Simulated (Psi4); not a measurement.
# SnNH5 (SMILES [NH2][SnH3]) at HF/STO-3G

Aim: the energy change on altering one bond length of SnNH5 at HF/STO-3G, from 2 runs. 

The calculation is run with Psi4 1.11.

5 further runs of the same task are left out: 1 that didn't finish, 4 set aside as unsound or not needed.

### 1 Starting point

SnNH5: 7 atoms, total charge 0, spin state singlet. SMILES: `[NH2][SnH3]`. The shape is that of a PBE0-D4/def2-TZVP optimisation.

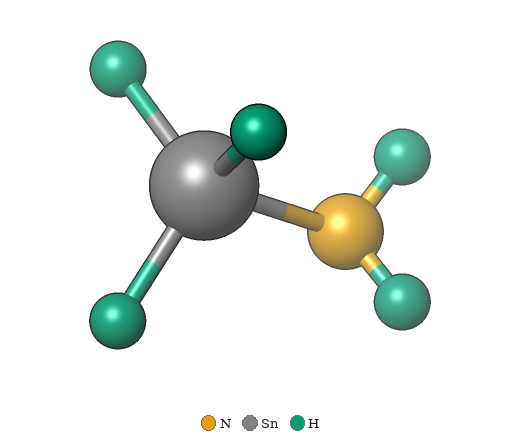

The structure, seen from a chosen angle (nitrogen amber, tin grey, hydrogen teal).

### 2 The charge distribution at HF/STO-3G

The input, h5nsn.py:

```python
import psi4

psi4.set_memory('1600 MB')
psi4.set_num_threads(1)
psi4.set_output_file('run.log', False)

geom = psi4.geometry("""
0 1
N     -0.499600    -1.183300     0.116600
Sn     0.136800     0.730400    -0.135600
H     -0.001800    -1.844500    -0.466500
H     -0.413700    -1.504900     1.072700
H     -0.115800     1.092800    -1.781700
H     -0.836300     1.684400     0.888000
H      1.791700     0.957100     0.260900
""")

psi4.set_options({
    'reference': 'rhf',
    'scf_type': 'pk',
})

result, w = psi4.energy('scf/STO-3G', molecule=geom, return_wfn=True)
psi4.oeprop(w, 'MAYER_INDICES', 'MULLIKEN_CHARGES')
print(f'scf/STO-3G energy: {result:.10f} Eh')
```

Run with:

```sh
$ python h5nsn.py
```

run.log:

```text
h
    h
    h

    -----------------------------------------------------------------------

    Memory:     1.5 GiB
    Threads:    1
                ecpint, einsums, f̶o̶r̶t̶e̶, gauxc, gcp, g̶d̶m̶a̶, geometric, g̶p̶u̶_̶d̶f̶c̶c̶,
                i̶n̶t̶e̶g̶r̶a̶t̶o̶r̶x̶x̶, i̶p̶i̶, libefp, m̶d̶i̶, m̶p̶2̶d̶, m̶r̶c̶c̶, ooo,
                o̶p̶e̶n̶f̶e̶r̶m̶i̶o̶n̶p̶s̶i̶4̶, pcmsolver, p̶s̶i̶4̶f̶o̶c̶k̶c̶i̶, p̶s̶i̶x̶a̶s̶,
                p̶y̶e̶i̶n̶s̶u̶m̶s̶, r̶e̶s̶p̶, s̶i̶m̶i̶n̶t̶, s̶n̶s̶m̶p̶2̶,
                v̶2̶r̶d̶m̶_̶c̶a̶s̶s̶c̶f̶

   => Loading Basis Set <=

    Name: STO-3G
    Role: ORBITAL
    Keyword: BASIS

         ---------------------------------------------------------
                                   SCF
                              RHF Reference
                        1 Threads,   1525 MiB Core
         ---------------------------------------------------------

  ==> Geometry <==

    Molecular point group: c1
    Full point group: C1

    Geometry (in Angstrom), charge = 0, multiplicity = 1:

       Center              X                  Y                   Z               Mass
    ------------   -----------------  -----------------  -----------------  -----------------
         N           -0.570377260186    -1.697136052746     0.222057925430    14.003074004430
         SN           0.066022739814     0.216563947254    -0.030142074570   119.902201630000
         H           -0.072577260186    -2.358336052746    -0.361042074570     1.007825032230
         H           -0.484477260186    -2.018736052746     1.178157925430     1.007825032230
         H           -0.186577260186     0.578963947254    -1.676242074570     1.007825032230
         H           -0.907077260186     1.170563947254     0.993457925430     1.007825032230
         H            1.720922739814     0.443263947254     0.366357925430     1.007825032230

  Running in c1 symmetry.

  Rotational constants: A =      1.75336  B =      0.24908  C =      0.24503 [cm^-1]
  Rotational constants: A =  52564.54312  B =   7467.29527  C =   7345.79383 [MHz]
  Nuclear repulsion =  170.722079248412825

  Charge       = 0
  Multiplicity = 1
  Electrons    = 62
  Nalpha       = 31
  Nbeta        = 31

  ==> Algorithm <==

  SCF Algorithm Type is PK.
  DIIS enabled.
  MOM disabled.
  Fractional occupation disabled.
  Guess Type is SAD.
  Energy threshold   = 1.00e-06
  Density threshold  = 1.00e-06
  Integral threshold = 1.00e-12

  ==> Primary Basis <==

  Basis Set: STO-3G
    Blend: STO-3G
    Number of shells: 19
    Number of basis functions: 37
    Number of Cartesian functions: 39
    Spherical Harmonics?: true
    Max angular momentum: 2

  ==> Integral Setup <==

  Using in-core PK algorithm.
   Calculation information:
      Number of atoms:                   7
      Number of AO shells:              19
      Number of primitives:             57
      Number of atomic orbitals:        39
      Number of basis functions:        37

      Integral cutoff                 1.00e-12
      Number of threads:                 1

  Performing in-core PK
  Using 494912 doubles for integral storage.
  We computed 17020 shell quartets total.
  Whereas there are 18145 unique shell quartets.

  ==> DiskJK: Disk-Based J/K Matrices <==

    J tasked:                  Yes
    K tasked:                  Yes
    wK tasked:                  No
    Memory [MiB]:             1144
    Schwarz Cutoff:          1E-12

  Minimum eigenvalue in the overlap matrix is 2.8793819806E-01.
  Reciprocal condition number of the overlap matrix is 1.3466828242E-01.
    Using symmetric orthogonalization.

  ==> Pre-Iterations <==

  SCF Guess: Superposition of Atomic Densities via on-the-fly atomic UHF (no occupation information).

   -------------------------
    Irrep   Nso     Nmo
   -------------------------
     A         37      37
   -------------------------
    Total      37      37
   -------------------------

  ==> Iterations <==

                        Total Energy        Delta E     RMS |[F,P]|

   @RHF iter SAD: -6016.06156972318604   -6.01606e+03   0.00000e+00
   @RHF iter   1: -6019.74329300371755   -3.68172e+00   1.23711e-02 ADIIS/DIIS
   @RHF iter   2: -6019.94048599492180   -1.97193e-01   1.30118e-03 ADIIS/DIIS
   @RHF iter   3: -6019.94314549626961   -2.65950e-03   3.04618e-04 ADIIS/DIIS
   @RHF iter   4: -6019.94333757139157   -1.92075e-04   5.72221e-05 DIIS
   @RHF iter   5: -6019.94334428589355   -6.71450e-06   1.57616e-05 DIIS
   @RHF iter   6: -6019.94334496210831   -6.76215e-07   4.88580e-06 DIIS
   @RHF iter   7: -6019.94334503337541   -7.12671e-08   8.67509e-07 DIIS
  Energy and wave function converged.

  ==> Post-Iterations <==

    Orbital Energies [Eh]
    ---------------------

    Doubly Occupied:

       1A   -1029.894955     2A   -153.526060     3A   -145.355753
       4A   -145.355636     5A   -145.355623     6A    -29.600634
       7A    -26.582995     8A    -26.582673     9A    -26.582540
      10A    -18.185241    11A    -18.185021    12A    -18.184688
      13A    -18.184465    14A    -18.184307    15A    -15.217593
      16A     -4.806454    17A     -3.559541    18A     -3.558646
      19A     -3.557661    20A     -1.031714    21A     -0.886764
      22A     -0.885982    23A     -0.879311    24A     -0.878439
      25A     -0.877260    26A     -0.558100    27A     -0.546592
      28A     -0.413285    29A     -0.379813    30A     -0.375549
      31A     -0.285563

    Virtual:

      32A      0.407304    33A      0.450288    34A      0.481391
      35A      0.485079    36A      0.733332    37A      0.772915

    Final Occupation by Irrep:
              A
    DOCC [    31 ]
    NA   [    31 ]
    NB   [    31 ]

  @RHF Final Energy: -6019.94334503337541

   => Energetics <=

    Nuclear Repulsion Energy =            170.7220792484128253
    One-Electron Energy =               -8664.4131895678820001
    Two-Electron Energy =                2473.7477652860925446
    Total Energy =                      -6019.9433450333763176

Computation Completed

Properties will be evaluated at   0.000000,   0.000000,   0.000000 [a0]

Properties computed using the SCF density matrix

 Multipole Moments:

 ------------------------------------------------------------------------------------
     Multipole            Electronic (a.u.)      Nuclear  (a.u.)        Total (a.u.)
 ------------------------------------------------------------------------------------

 L = 1.  Multiply by 2.5417464519 to convert [e a0] to [Debye]
 Dipole X            :          1.7412140           -1.1740682            0.5671458
 Dipole Y            :          6.2309681           -6.1152204            0.1157477
 Dipole Z            :         -0.9093764            1.0355536            0.1261772
 Magnitude           :                                                    0.5924294

 ------------------------------------------------------------------------------------

	total time  =          0 seconds =       0.00 minutes

Properties will be evaluated at   0.000000,   0.000000,   0.000000 [a0]
OEProp: No title given, name of density matrix used for the following properties is 'SCF density'
  Mulliken Charges: (a.u.)
   Center  Symbol    Alpha    Beta     Spin     Total
       1     N     3.79453  3.79453  0.00000 -0.58907
       2    SN    24.54371 24.54371  0.00000  0.91258
       3     H     0.43788  0.43788  0.00000  0.12423
       4     H     0.43788  0.43788  0.00000  0.12425
       5     H     0.59411  0.59411  0.00000 -0.18822
       6     H     0.59412  0.59412  0.00000 -0.18823
       7     H     0.59777  0.59777  0.00000 -0.19555

   Total alpha = 31.00000, Total beta = 31.00000, Total charge = -0.00000

  Mayer Bond Indices:

  Irrep: 1 Size: 7 x 7

                 1                   2                   3                   4                   5

    1     0.00000000000000     0.85461072217016     0.95809394123062     0.95808717024462     0.01188916734362
    2     0.85461072217016     0.00000000000000     0.01361873065381     0.01362102973513     0.92659820812843
    3     0.95809394123062     0.01361873065381     0.00000000000000     0.00896401265826    -0.00001279761499
    4     0.95808717024462     0.01362102973513     0.00896401265826     0.00000000000000     0.00389708960505
    5     0.01188916734362     0.92659820812843    -0.00001279761499     0.00389708960505     0.00000000000000
    6     0.01192290925355     0.92655031699497     0.00389580892145    -0.00001462206770     0.00877277991569
    7     0.02803137834145     0.90684288852634     0.00000645745921     0.00000823265446     0.01342972396412

                 6                   7

    1     0.01192290925355     0.02803137834145
    2     0.92655031699497     0.90684288852634
    3     0.00389580892145     0.00000645745921
    4    -0.00001462206770     0.00000823265446
    5     0.00877277991569     0.01342972396412
    6     0.00000000000000     0.01344221358983
    7     0.01344221358983     0.00000000000000

  Atomic Valences:

 #  #
 Irrep: 1
      1:    2.822635288584021
      2:    3.641841896208851
      3:    0.984566153308357
      4:    0.984562912829834
      5:    0.964574171341917
      6:    0.964569406607791
      7:    0.961760894535419
```

The script printed:

```text
scf/STO-3G energy: -6019.9433450334 Eh
```

Wall time 1.8 s (1 thread of Intel Xeon at 2.60GHz (Ice Lake), shared host); peak memory 0.18 GiB.

Atomic charges (e):

```tsv
atom	Mulliken
N1	-0.589
Sn2	+0.913
H3	+0.124
H4	+0.124
H5	-0.188
H6	-0.188
H7	-0.196
```

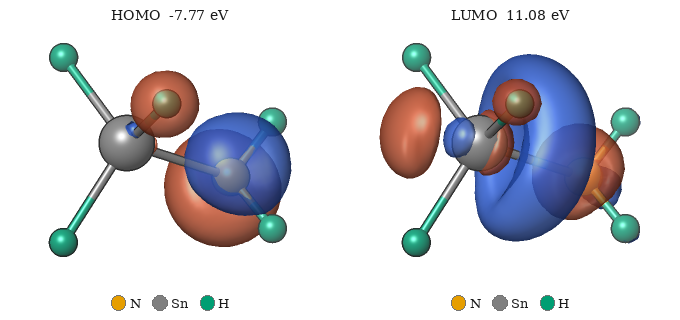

Frontier orbitals of this run, surfaces at ±0.2 Å^-3/2.

### 3 The distorted shape

The input, job.dat:

```
memory 1.6 GB

molecule geom {
  0 1
  N     -1.161581    -1.273983    -0.042005
  Sn    -0.525181     0.639717    -0.294205
  H     -0.663781    -1.935183    -0.625105
  H     -1.075681    -1.595583     0.914095
  H     -0.777781     1.002117    -1.940305
  H     -1.498281     1.593717     0.729395
  H      1.791700     0.957100     0.260900
}

set reference rhf
set scf_type pk

E, wfn = energy('scf/STO-3G', return_wfn=True)
oeprop(wfn, 'MAYER_INDICES', 'MULLIKEN_CHARGES', title='SCF')
```

Run with:

```sh
$ psi4 -n 1 job.dat job.out
```

job.out:

```text
Psi4 1.11 release

   => Loading Basis Set <=

    Name: STO-3G
    Role: ORBITAL
    Keyword: BASIS

         ---------------------------------------------------------
                                   SCF
                              RHF Reference
                        1 Threads,   1525 MiB Core
         ---------------------------------------------------------

  ==> Geometry <==

    Molecular point group: c1
    Full point group: C1

    Geometry (in Angstrom), charge = 0, multiplicity = 1:

       Center              X                  Y                   Z               Mass
    ------------   -----------------  -----------------  -----------------  -----------------
         N           -0.575178900402    -1.697793816549     0.220907493398    14.003074004430
         SN           0.061221099598     0.215906183451    -0.031292506602   119.902201630000
         H           -0.077378900402    -2.358993816549    -0.362192506602     1.007825032230
         H           -0.489278900402    -2.019393816549     1.177007493398     1.007825032230
         H           -0.191378900402     0.578306183451    -1.677392506602     1.007825032230
         H           -0.911878900402     1.169906183451     0.992307493398     1.007825032230
         H            2.378102099598     0.533289183451     0.523812493398     1.007825032230

  Running in c1 symmetry.

  Rotational constants: A =      1.39895  B =      0.24315  C =      0.23862 [cm^-1]
  Rotational constants: A =  41939.35200  B =   7289.58919  C =   7153.75790 [MHz]
  Nuclear repulsion =  166.031231645350999

  Charge       = 0
  Multiplicity = 1
  Electrons    = 62
  Nalpha       = 31
  Nbeta        = 31

  ==> Algorithm <==

  SCF Algorithm Type is PK.
  DIIS enabled.
  MOM disabled.
  Fractional occupation disabled.
  Guess Type is SAD.
  Energy threshold   = 1.00e-06
  Density threshold  = 1.00e-06
  Integral threshold = 1.00e-12

  ==> Primary Basis <==

  Basis Set: STO-3G
    Blend: STO-3G
    Number of shells: 19
    Number of basis functions: 37
    Number of Cartesian functions: 39
    Spherical Harmonics?: true
    Max angular momentum: 2

  ==> Integral Setup <==

  Using in-core PK algorithm.
   Calculation information:
      Number of atoms:                   7
      Number of AO shells:              19
      Number of primitives:             57
      Number of atomic orbitals:        39
      Number of basis functions:        37

      Integral cutoff                 1.00e-12
      Number of threads:                 1

  Performing in-core PK
  Using 494912 doubles for integral storage.
  We computed 17020 shell quartets total.
  Whereas there are 18145 unique shell quartets.

  ==> DiskJK: Disk-Based J/K Matrices <==

    J tasked:                  Yes
    K tasked:                  Yes
    wK tasked:                  No
    Memory [MiB]:             1144
    Schwarz Cutoff:          1E-12

  Minimum eigenvalue in the overlap matrix is 2.8826744316E-01.
  Reciprocal condition number of the overlap matrix is 1.3513516206E-01.
    Using symmetric orthogonalization.

  ==> Pre-Iterations <==

  SCF Guess: Superposition of Atomic Densities via on-the-fly atomic UHF (no occupation information).

   -------------------------
    Irrep   Nso     Nmo
   -------------------------
     A         37      37
   -------------------------
    Total      37      37
   -------------------------

  ==> Iterations <==

                        Total Energy        Delta E     RMS |[F,P]|

   @RHF iter SAD: -6015.85642575888414   -6.01586e+03   0.00000e+00
   @RHF iter   1: -6019.55423286978021   -3.69781e+00   1.32220e-02 ADIIS/DIIS
   @RHF iter   2: -6019.82714547490195   -2.72913e-01   1.54090e-03 ADIIS/DIIS
   @RHF iter   3: -6019.83239309571854   -5.24762e-03   4.07036e-04 ADIIS/DIIS
   @RHF iter   4: -6019.83266602152071   -2.72926e-04   7.77819e-05 DIIS
   @RHF iter   5: -6019.83268005894843   -1.40374e-05   2.98019e-05 DIIS
   @RHF iter   6: -6019.83268180505911   -1.74611e-06   8.00749e-06 DIIS
   @RHF iter   7: -6019.83268202071758   -2.15658e-07   1.05298e-06 DIIS
   @RHF iter   8: -6019.83268202419458   -3.47700e-09   1.81896e-07 DIIS
  Energy and wave function converged.

  ==> Post-Iterations <==

    Orbital Energies [Eh]
    ---------------------

    Doubly Occupied:

       1A   -1029.898821     2A   -153.529994     3A   -145.359841
       4A   -145.359546     5A   -145.359436     6A    -29.605337
       7A    -26.588045     8A    -26.587518     9A    -26.587226
      10A    -18.190327    11A    -18.190170    12A    -18.189869
      13A    -18.189005    14A    -18.188930    15A    -15.229741
      16A     -4.813315    17A     -3.566342    18A     -3.565258
      19A     -3.565214    20A     -1.040335    21A     -0.893200
      22A     -0.889325    23A     -0.886065    24A     -0.885455
      25A     -0.882505    26A     -0.554956    27A     -0.544220
      28A     -0.399862    29A     -0.385573    30A     -0.332279
      31A     -0.254049

    Virtual:

      32A      0.237819    33A      0.406855    34A      0.463524
      35A      0.476951    36A      0.724810    37A      0.764274

    Final Occupation by Irrep:
              A
    DOCC [    31 ]
    NA   [    31 ]
    NB   [    31 ]

  @RHF Final Energy: -6019.83268202419458

   => Energetics <=

    Nuclear Repulsion Energy =            166.0312316453509993
    One-Electron Energy =               -8654.7042794405115274
    Two-Electron Energy =                2468.8403657709650361
    Total Energy =                      -6019.8326820241954920

Computation Completed

Properties will be evaluated at   0.000000,   0.000000,   0.000000 [a0]

Properties computed using the SCF density matrix

 Multipole Moments:

 ------------------------------------------------------------------------------------
     Multipole            Electronic (a.u.)      Nuclear  (a.u.)        Total (a.u.)
 ------------------------------------------------------------------------------------

 L = 1.  Multiply by 2.5417464519 to convert [e a0] to [Debye]
 Dipole X            :          0.7466630           -0.4856801            0.2609829
 Dipole Y            :          6.0511481           -6.0209200            0.0302282
 Dipole Z            :         -1.1379825            1.2004855            0.0625030
 Magnitude           :                                                    0.2700601

 ------------------------------------------------------------------------------------

	total time  =          1 seconds =       0.02 minutes

Properties will be evaluated at   0.000000,   0.000000,   0.000000 [a0]

Properties computed using the SCF density matrix

  Mulliken Charges: (a.u.)
   Center  Symbol    Alpha    Beta     Spin     Total
       1     N     3.79141  3.79141  0.00000 -0.58283
       2    SN    24.55735 24.55735  0.00000  0.88531
       3     H     0.43536  0.43536  0.00000  0.12927
       4     H     0.43535  0.43535  0.00000  0.12929
       5     H     0.59061  0.59061  0.00000 -0.18123
       6     H     0.59061  0.59061  0.00000 -0.18123
       7     H     0.59929  0.59929  0.00000 -0.19859

   Total alpha = 31.00000, Total beta = 31.00000, Total charge = -0.00000

  Mayer Bond Indices:

  Irrep: 1 Size: 7 x 7

                 1                   2                   3                   4                   5

    1     0.00000000000000     0.86540342276615     0.95723474074256     0.95722579530672     0.01206299268620
    2     0.86540342276615     0.00000000000000     0.01335146260836     0.01335505630334     0.92118175968655
    3     0.95723474074256     0.01335146260836     0.00000000000000     0.00888919818669    -0.00001201023914
    4     0.95722579530672     0.01335505630334     0.00888919818669     0.00000000000000     0.00382170255580
    5     0.01206299268620     0.92118175968655    -0.00001201023914     0.00382170255580     0.00000000000000
    6     0.01208685220977     0.92113626234223     0.00382122773182    -0.00001381451512     0.01028759817150
    7     0.04517122790699     0.87572909816424     0.00000378636562     0.00000582369094     0.01981503817782

                 6                   7

    1     0.01208685220977     0.04517122790699
    2     0.92113626234223     0.87572909816424
    3     0.00382122773182     0.00000378636562
    4    -0.00001381451512     0.00000582369094
    5     0.01028759817150     0.01981503817782
    6     0.00000000000000     0.01983789984548
    7     0.01983789984548     0.00000000000000

  Atomic Valences:

 #  #
 Irrep: 1
      1:    2.849185031618393
      2:    3.610157061870863
      3:    0.983288405395914
      4:    0.983283761528369
      5:    0.967157081038728
      6:    0.967156025785682
      7:    0.960562874151098

    Psi4 run time: 0:00:00.72
```

It took 1.8 s on 1 thread of Intel Xeon at 2.60GHz (Ice Lake), shared host; peak memory 0.21 GiB.

Atomic charges (e):

```tsv
atom	Mulliken
N1	-0.583
Sn2	+0.885
H3	+0.129
H4	+0.129
H5	-0.181
H6	-0.181
H7	-0.199
```

### 4 Results

At HF/STO-3G:

```
                                                          quantity           value
                                         first shape: total energy  -6019.94335 Eh
                                        first shape: dipole moment          1.51 D
                                          first shape: HOMO energy        -7.77 eV
                                          first shape: LUMO energy        11.08 eV
                                        first shape: HOMO–LUMO gap        18.85 eV
                                     distorted shape: total energy  -6019.83268 Eh
                                    distorted shape: dipole moment          0.69 D
                                      distorted shape: HOMO energy        -6.91 eV
                                      distorted shape: LUMO energy         6.47 eV
                                    distorted shape: HOMO–LUMO gap        13.38 eV
energy change with the Sn2–H7 bond stretched from 1.717 to 2.403 Å        3.011 eV
```

What this shows: With the Sn2–H7 bond stretched from 1.717 to 2.403 Å the energy rises by 3.01 eV (291 kJ/mol). The first shape isn't relaxed at this level, so the change isn't measured from a minimum. The minimal basis adds a large error of its own. Relativity is left out (first shape) although the molecule holds a heavy atom. Relativity is left out (distorted shape) although the molecule holds a heavy atom.
